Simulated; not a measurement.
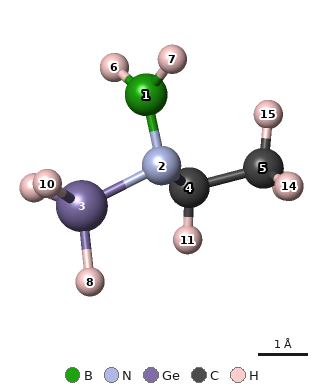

Starting structure of C₂H₁₀BGeN (coarse preliminary run). The picture is a ball-and-stick view, seen at a tilt.

The start comes from a force field.

Computed with an electronic-structure code, RKS PBE-D4/def2-SVP.

The input:
```yaml
crystal:
  periodic: [false, false, false]
  atoms:
    - {symbol: B, position_ang: [-0.034900, 1.462900, 0.755000]}
    - {symbol: N, position_ang: [0.496600, 0.345600, -0.072100]}
    - {symbol: Ge, position_ang: [1.755200, -0.468200, 1.001800]}
    - {symbol: C, position_ang: [-0.462900, -0.628700, -0.416100]}
    - {symbol: C, position_ang: [-1.419700, -0.143000, -1.571000]}
    - {symbol: H, position_ang: [-0.634300, 1.323000, 1.769400]}
    - {symbol: H, position_ang: [0.017100, 2.612900, 0.331900]}
    - {symbol: H, position_ang: [2.497700, -1.613200, 0.231000]}
    - {symbol: H, position_ang: [1.116400, -1.014800, 2.335200]}
    - {symbol: H, position_ang: [2.871700, 0.568700, 1.437000]}
    - {symbol: H, position_ang: [-0.067300, -1.577700, -0.748300]}
    - {symbol: H, position_ang: [-1.146700, -0.893400, 0.487200]}
    - {symbol: H, position_ang: [-2.179800, -0.908500, -1.871200]}
    - {symbol: H, position_ang: [-0.821300, 0.148600, -2.411900]}
    - {symbol: H, position_ang: [-2.009600, 0.735200, -1.228600]}
basis:
  gaussian: {orbitals: def2-SVP}
hamiltonian: {xc: pbe, dispersion: d4}
relax: {f_tol: 0.03, max_steps: 200}
```

Run as
```bash
dft run in.yaml --threads 2 --pin off --events-out ev --progress --plain --max-ram 32768MiB --backend cpu
```

Question: What does the optimiser find from here?

Answer: The energy falls by 39.6 kcal/mol in 32 accepted moves (33 points after the start). Largest force component: 3.8 eV/Å at the start, 0.027 eV/Å at the end. The line search rejected the trial step at point 16 of the run, counted from 0. The forces were under the threshold at step 20 (counted from 0), but the run went on from there. The largest moves after the best rigid fit, 1.86 Å, are those of H8 and H9. By element the largest moves are H 1.86 Å, N 0.79 Å, C 0.75 Å, Ge 0.52 Å, B 0.42 Å. Some distances before and after: B1–N2 1.488 → 1.404 Å, N2–C4 1.410 → 1.469 Å, C4–H12 1.163 → 1.110 Å, N2–Ge3 1.844 → 1.891 Å. Bond angles that change, for instance: B1–N2–Ge3 104.6° → 120.2°, Ge3–N2–C4 107.6° → 117.0°, B1–N2–C4 114.3° → 122.8°. The run took about 2.7 core-minutes on a shared host.

Step by step:

```csv
step,"E − E(0), kcal/mol","largest force component, eV/Å",note
0,0.00,3.7801,
1,-8.25,1.5839,
2,-12.51,0.6619,
3,-16.55,0.9052,
4,-20.96,0.7339,
5,-25.70,0.6076,
6,-30.31,0.4989,
7,-34.13,0.4946,
8,-36.62,0.4442,
9,-37.92,0.2793,
10,-38.38,0.1105,
11,-38.61,0.0953,
12,-38.79,0.2398,
14,-39.16,0.0975,
15,-39.29,0.1199,
16,-39.24,0.2446,rejected
17,-39.38,0.0837,
18,-39.42,0.0578,
20,-39.44,0.0236,
21,-39.45,0.0378,
22,-39.46,0.0559,
23,-39.47,0.0739,
25,-39.50,0.0589,
26,-39.52,0.0248,
27,-39.53,0.0323,
28,-39.54,0.0752,
29,-39.55,0.0448,
31,-39.59,0.0723,
32,-39.60,0.0553,
33,-39.61,0.0273,
```

Final geometry:

```xyz
15

B    -0.1459    1.6392    1.1238
N     0.0579    0.3603    0.5819
Ge    1.8006   -0.3682    0.4915
C    -1.0343   -0.4531    0.0320
C    -0.9931   -0.5813   -1.4923
H    -1.2790    2.0929    1.1655
H     0.8056    2.2702    1.5515
H     2.3980   -0.1702   -0.9269
H     1.6607   -1.8870    0.7846
H     2.6620    0.3471    1.5526
H    -1.0094   -1.4689    0.4902
H    -1.9911    0.0151    0.3450
H    -1.8475   -1.1874   -1.8560
H    -0.0620   -1.0770   -1.8414
H    -1.0444    0.4177   -1.9727
```

The end point in the same view:

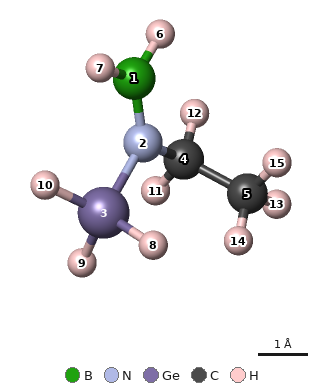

Hardware used: 2 threads of AMD EPYC 7R13. The machine was shared, and the program was a development build.
